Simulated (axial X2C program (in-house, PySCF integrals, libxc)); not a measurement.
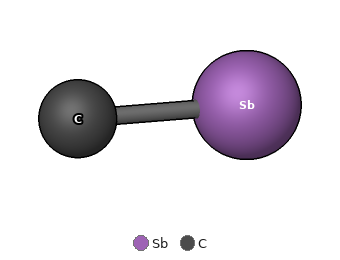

Fig. 1: The molecule at the reference distance of 1.920 Å.

**SbC⁻: relativistic diatomic calculation**

SbC⁻, single determinant with M_S = 0 and |Λ| = 0. Computed at this level: PBE0, spin-free X2C-1e, Sb dyall-acv3z, C dyall-av3z (cores contracted) (axial X2C program (in-house, PySCF integrals, libxc)).

Input file:
```
{"zs": [51, 6], "q": -1, "bas": ["dyall-acv3z", "dyall-av3z"], "levels": ["PBE0", "HF", "TPSS"], "cc": true, "r0": 2.0, "thr": -1.0, "nmax": 90, "npts": 10, "nst": 2, "ntry": 6}
```

The line is the task of a batch: nuclear charges, charge, bases, the levels to run, a first guess of the distance and further settings. This report covers PBE0 without spin-orbit coupling. The log is that of the reference distance 1.92 Å, started from orbitals converged before.

Hardware: 1 thread of Arm Neoverse V1, 24 GiB of memory available, shared host.

The run was one of a batch that the task file lists, launched with:
```bash
python <driver script> task.json out
```

Output:
```
spin-free X2C-1e  PBE0
basis functions 198  fitting functions 1011  grid points 5077
iter        total energy     max residual
   1      -6518.505098944     1.22e-05
   2      -6518.505098920     5.21e-05
   3      -6518.505098945     1.08e-06
   4      -6518.505098945     7.40e-07
converged
one-electron -9133.22439366  Coulomb 2707.61662315  exact exchange -43.62797947  xc functional -133.60696696  nuclear repulsion 84.33761799
```

The points of the curve:

| R (Å) | E (hartree) | dipole (D; origin at the first atom, positive when the second is positive) | highest filled (eV) | lowest empty (eV) |
| --- | --- | --- | --- | --- |
| 1.670 | −6518.457038 | −5.33 | −0.52 | 3.21 |
| 1.747 | −6518.485005 | −5.39 | −0.70 | 3.20 |
| 1.805 | −6518.497092 | −5.41 | −0.81 | 3.19 |
| 1.862 | −6518.503364 | −5.43 | −0.92 | 3.18 |
| 1.920 | −6518.505099 | −5.44 | −1.01 | 3.14 |
| 1.987 | −6518.502745 | −5.46 | −1.04 | 3.07 |
| 2.054 | −6518.496882 | −5.47 | −0.96 | 2.97 |
| 2.141 | −6518.485749 | −5.49 | −0.88 | 2.83 |
| 2.246 | −6518.468689 | −5.53 | −0.80 | 2.62 |
| 2.400 | −6518.440684 | −5.60 | −0.71 | 2.32 |

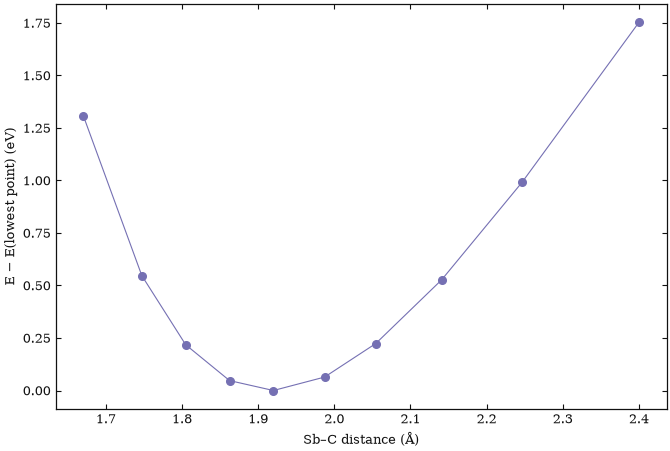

Fig. 2: Energy at 10 bond lengths, for one set of occupations held fixed; the line joins the points. A polynomial of degree 6 through 9 points gives rₑ = 1.917 Å, ωₑ = 850.5 cm⁻¹, ωₑxₑ = 3.2 cm⁻¹ and Bₑ = 0.4201 cm⁻¹. The minimum lies 4.43 eV below Sb + C⁻, each computed as one determinant at the same level.

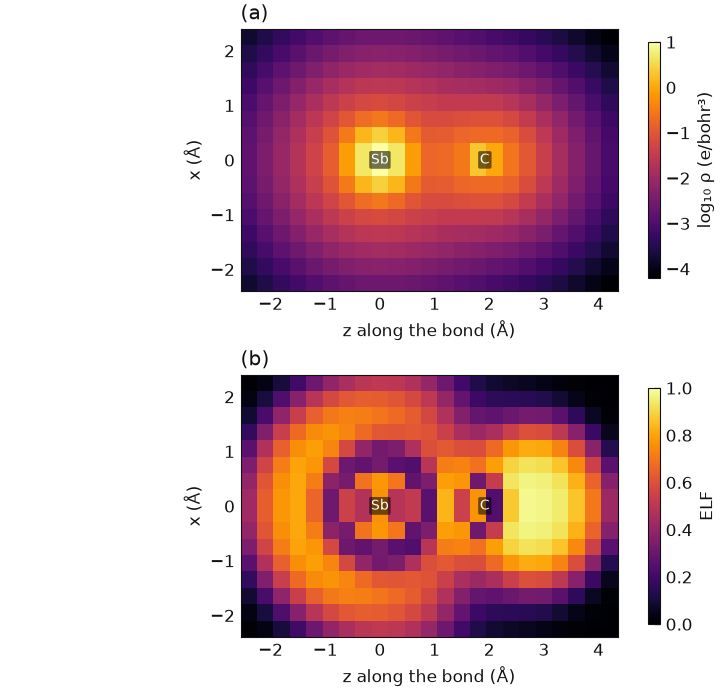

Fig. 3: (a) electron density on a logarithmic scale; (b) electron localisation function, in a plane that holds the axis, at 1.92 Å, on points 0.3 Å apart (one half computed, the other mirrored); the structure near the nuclei is finer than these points.

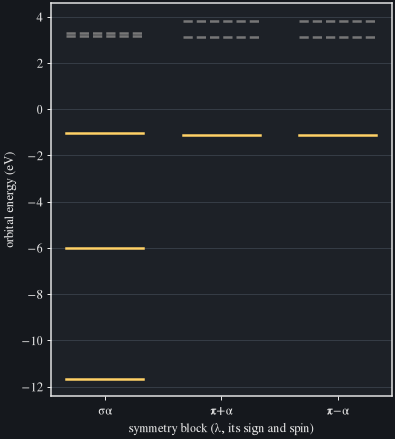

Fig. 4: Orbital energies near the frontier at 1.92 Å, filled (solid) and empty (dashed); a label such as π−α means λ = −1 and α spin, and the β levels equal the α ones. The highest filled orbital (σα; 53 % C p, 24 % Sb p) lies at −1.01 eV, the lowest empty one (π+α; 58 % Sb p, 20 % C p) at 3.14 eV.

Summary:

- outcome: converged
- bond length rₑ: 1.917 Å
- ωₑ: 850.5 cm⁻¹
- energy at the minimum: −6518.50510 hartree
- depth below the fragments: 4.43 eV
- wall time: 3.5 s
- peak memory: 0.66 GiB
